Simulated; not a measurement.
## HfC: single-point calculation

- system: HfC (2 atoms in the cell)
- method: DFT LDA, scalar-relativistic, plane waves, PAW, no spin polarisation

It belongs to a series of runs on one base structure; here: volume × 0.888 of the coarse rest volume. Figures and captions count atoms from 1; the log counts them from 0 in places.

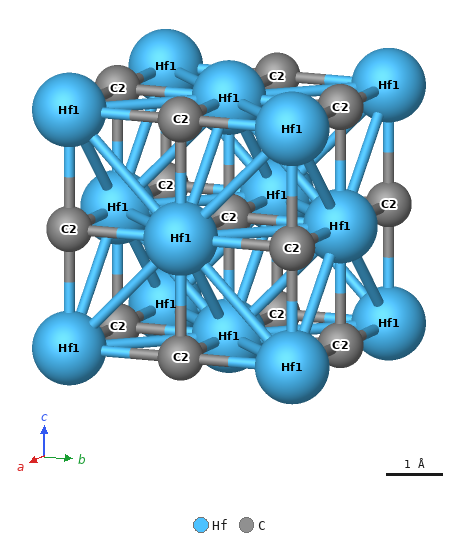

*The structure (ball-and-stick view of the cell 4 times as large as that of the calculation, set on its symmetry axes, seen slightly off an axis; atoms are numbered from 1 in the order of the input). An atom can appear more than once, as a periodic image.*

The input:
```yaml
crystal:
  lattice:
    - [0.0, 2.1976, 2.1976]
    - [2.1976, 0.0, 2.1976]
    - [2.1976, 2.1976, 0.0]
  atoms:
    - { symbol: Hf, position: [0.0, 0.0, 0.0] }
    - { symbol: C, position: [0.5, 0.5, 0.5] }
basis:
  ecutwfc: 420
kpoints:
  mp_grid: { grid: [16, 16, 16] }
hamiltonian:
  xc: lda
scf:
  occupations: { method: fermi_dirac, width: 0.15 }
output:
  forces: true
  stress: true
  eigenvalues: true
```

Hardware: 1 thread of Intel Xeon (Granite Rapids), 144 GiB of memory available, shared host.

Launch command:
```bash
dft run input.yaml --threads 1 --pin off --max-ram 1228MiB --backend cpu --events-out ev --progress --plain --runs-dir out
```

What the program printed:
```
Engine: dft, x86_64-unknown-linux-gnu
Pseudopotentials: kind: paw
Pseudopotential: Hf, paw, valence charge 26, recommended cutoff 420 eV (normal), Hf.paw
Pseudopotential: C, paw, valence charge 4, recommended cutoff 420 eV (normal), C.paw
Functional definition: SPW92
  exchange = slater_x
  correlation = pw_c
Crystal: 2 atoms, lattice volume = 21.226 Å³
Basis set: ecut = 420 eV, 411 PW (Γ)
Bands: 19, of which v1, the nominal top of the filled ones, is band 15 counted from 1 (14 counted from 0)
Symmetry: 48 space group operations
Space group: Fm-3m (ITA 225), of the structure as read, at distance tolerance 2.8e-5 Å
k-points: 145 of 4096
Non-local potential: Hf, projectors of the file, l = 0: 3, l = 1: 2, l = 2: 2, l = 3: 3
Non-local potential: C, projectors of the file, l = 0: 2, l = 1: 2, l = 2: 1
PAW form: soft (Blöchl's): semilocal exchange-correlation on the pseudo side does not see the compensation charge
PAW frozen core: Hf, regenerated for the run's functional, and the local potential with it (the file was generated under x = pbe(κ = 0.804, μ = 0.2195149727645171), c = pbe(β = 0.06672455060314922))
PAW frozen core: C, regenerated for the run's functional, and the local potential with it (the file was generated under x = pbe(κ = 0.804, μ = 0.2195149727645171), c = pbe(β = 0.06672455060314922))
PAW one-centre angular grid: Hf, 590 points (default); XC on 64 Gauss nodes
PAW one-centre angular grid: C, 110 points (default); XC on 64 Gauss nodes
Initial density: superposition of atomic densities (neutral atoms: chi_scale 0, normalization atom), corrected by the library's trained network
Initial wavefunctions: pseudopotential atomic-orbital guess
Functional: x = slater, c = lda
SCF iter   1: F=—  HF=-15721.595806 eV  |F-HF|=—  |Δ(HF+E_count)|=         —  Δρ=8.72e-3  dr2=1.71e-2  ethr=1.77e-3  ⟨swp⟩=4.8  Hψ=11342  notcnv=0
preconditioner: auto → Kerker (q_TF=auto, 2.890 Å⁻¹)  [metal: Δε(μ)=0.122 eV  Ē_g=18.658 eV  σ=0.150 eV  W_gap=0.20  n_scr=14 (ndim 8)  ℏωp=42.6 eV  f_vac=0.000  D(μ)=0.28/eV (n_scr^D=0)]
SCF iter   2: F=—  HF=-15721.591261 eV  |F-HF|=—  |Δ(HF+E_count)|=   4.54e-3  Δρ=3.89e-3  dr2=2.34e-3  ethr=5.69e-5  ⟨swp⟩=1.1  Hψ=3935  notcnv=0
SCF iter   3: F=—  HF=-15721.590839 eV  |F-HF|=—  |Δ(HF+E_count)|=   4.23e-4  Δρ=1.26e-3  dr2=1.77e-4  ethr=7.81e-6  ⟨swp⟩=2.0  Hψ=4280  notcnv=0
SCF iter   4: F=—  HF=-15721.590750 eV  |F-HF|=—  |Δ(HF+E_count)|=   8.92e-5  Δρ=7.24e-4  dr2=4.13e-5  ethr=5.90e-7  ⟨swp⟩=2.0  Hψ=4870  notcnv=0
SCF iter   5: F=—  HF=-15721.590741 eV  |F-HF|=—  |Δ(HF+E_count)|=   8.49e-6  Δρ=9.14e-5  dr2=7.49e-7  ethr=1.38e-7  ⟨swp⟩=2.5  Hψ=4404  notcnv=0
SCF iter   6: F=-15721.590741 eV  HF=-15721.590741 eV  |F-HF|=3.23e-9  |Δ(HF+E_count)|=   1.72e-8  Δρ=9.36e-6  dr2=9.41e-9  ethr=3.33e-10  ⟨swp⟩=5.4  Hψ=12553  notcnv=0
SCF 1 converged in 6 iterations: F = -15721.590741 eV  dr2 = 9.41e-9
  greatest PAW one-centre occupation: 0.998 electrons in one spin orbital (limit 2), on the Hf atom at site 0 (counted from 0), in its partial waves of l = 3
SCF converged after 6 iterations
Free energy (F): -15721.590741 eV
Harris-Foulkes:  -15721.590741 eV  (|F-HF|=3.23e-9)
Internal energy: -15721.569605 eV  (E = F + TS)
E sigma→0 (E₀):  -15721.580173 eV
Entropy (-TS):   -0.021136 eV (-10.568 meV/atom)
Fermi energy:    23.789761 eV
--- Per-component energies (eV) ---
  E_band       = 231.615604
  E_kinetic    = 526.193903
  E_local      = -4536.916445  (includes V_loc(G=0)·N_el)
  E_nonlocal   = -1201.912838
  E_hartree    = 2188.916267
  E_xc         = -350.815818
  E_vxc        = -333.111370  (∫ρ·V_xc dr)
  E_paw        = -6780.980362  (= ΣΔE_a)
  E_vpaw       = 1399.532138  (= ΣTr[D̂ρ^β])
  E_aug_tail   = 0.000008  (compensation charges beyond the density's cutoff)
  E_ewald      = -5568.574397
  E_core_change = 2.520075  (= ΣΔE_core)
  E_smearing   = -0.021136  (= −TS)
  E_closure    = 0.000000  (closes the sum)
  Σ components = -15721.590741   (vs F -15721.590741, Δ=0.00e0)
--- Forces (eV/Å), atoms counted from 1 ---
  atom   1  Hf     0.00000000    -0.00000000     0.00000000
  atom   2  C      0.00000000    -0.00000000     0.00000000
  max |Σ_I F_I| component: 5.69e-30 eV/Å
--- Stress (GPa, compression-positive) ---
       39.243779       0.000000       0.000000
        0.000000      39.243779       0.000000
        0.000000      -0.000000      39.243779
  P = ⅓ Tr σ = 39.2438 GPa (392.438 kbar)
--- Band table (eV; the first three rows and the last of 145) ---
  k-point 0: bands = ["-36.7347", "-5.1207", "-5.1207", "-5.1207", "10.7188", "13.2822", "13.2822", "13.2822", "13.2991", "13.4434", "13.4434", "13.4434", "24.9596", "24.9596", "24.9596", "25.0077", "25.0077", "25.0077", "27.5276"]
  k-point 1: bands = ["-36.7312", "-5.1738", "-5.1252", "-5.1252", "10.8477", "13.2825", "13.2863", "13.2863", "13.3017", "13.4395", "13.4395", "13.4435", "23.9841", "24.2690", "24.2690", "25.3190", "25.3190", "25.7530", "28.1522"]
  k-point 2: bands = ["-36.7213", "-5.3222", "-5.1379", "-5.1379", "11.2182", "13.2850", "13.2980", "13.2980", "13.3095", "13.4288", "13.4288", "13.4440", "22.8446", "23.3087", "23.3087", "25.7079", "25.7079", "26.2916", "29.4487"]
  k-point 144: bands = ["-36.6120", "-5.8844", "-5.8844", "-5.5721", "13.0902", "13.3326", "13.3527", "13.3527", "13.3904", "13.3904", "13.4041", "14.0504", "20.3325", "20.9498", "20.9498", "27.8561", "27.8561", "31.7487", "32.3934"]
```

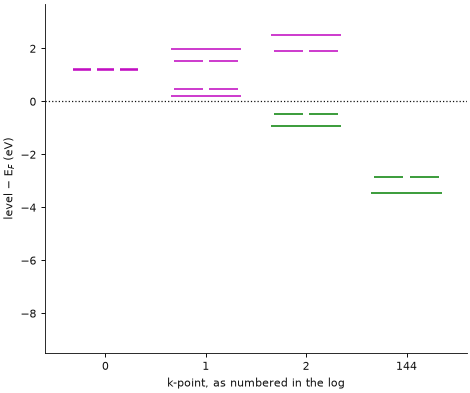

*Kohn–Sham levels near the Fermi level (dotted) at the few k-points that the log prints; levels within 0.02 eV of each other stand side by side.*

The system is metallic on the full mesh.

Results in brief:

```json
{"quantity": "outcome", "value": "converged"}
{"quantity": "space group (tolerance 0.01 Å)", "value": "Fm-3m (225)"}
{"quantity": "electrons treated", "value": "30"}
{"quantity": "free energy", "value": "−15721.5907 eV"}
{"quantity": "Fermi energy", "value": "23.790 eV"}
{"quantity": "gap on the k-point mesh", "value": "none (metallic)"}
{"quantity": "pressure", "value": "39.24 GPa"}
{"quantity": "largest force (length of the vector)", "value": "under 0.001 eV/Å"}
{"quantity": "wall time", "value": "2 s"}
{"quantity": "peak memory", "value": "0.4 GiB"}
```

Remarks:

Results for this metal are sensitive to the k-point mesh. Spin–orbit coupling is left out, which matters for Hf. The cell is under a pressure of 39 GPa at this level, so it is not at its equilibrium volume.
